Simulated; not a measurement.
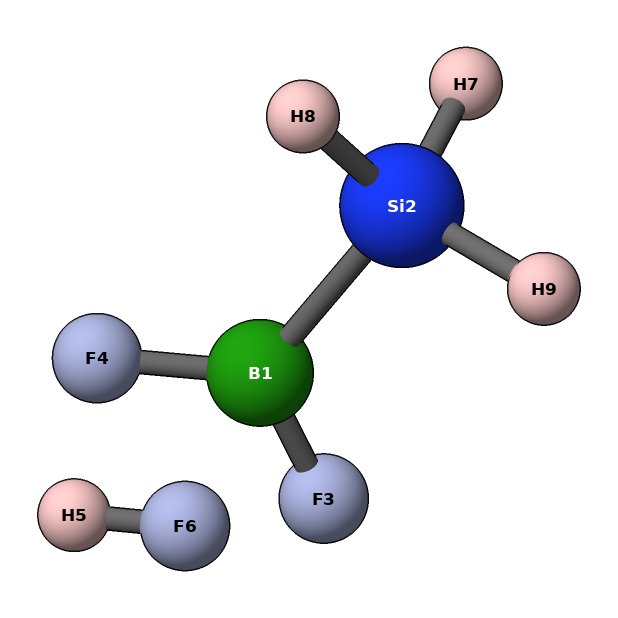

The questions are on Mulliken charges. The computed structure is the end point of a PBE0-D4/def2-TZVP optimisation. Level of theory: RKS PBE0-D4/def2-TZVP.

### Which atom carries the highest charge (most positive or least negative)?

B1 (0.47 e).

### And the lowest?

F6 (−0.38 e).

Give the Mulliken charges atom by atom.

```tsv
atom	value (e)
B1	0.47
Si2	−0.02
F3	−0.21
F4	−0.24
H5	0.41
F6	−0.38
H7	−0.01
H8	−0.02
H9	−0.01
```

Mulliken values depend strongly on the basis set and can even reverse the polarity of a bond.

Run time: the PBE0-D4/def2-TZVP run behind this (9 atoms in its input) needed 1.8 min of wall time on 4 threads of Arm Neoverse V1. The host was shared with other jobs. The program was a development build.
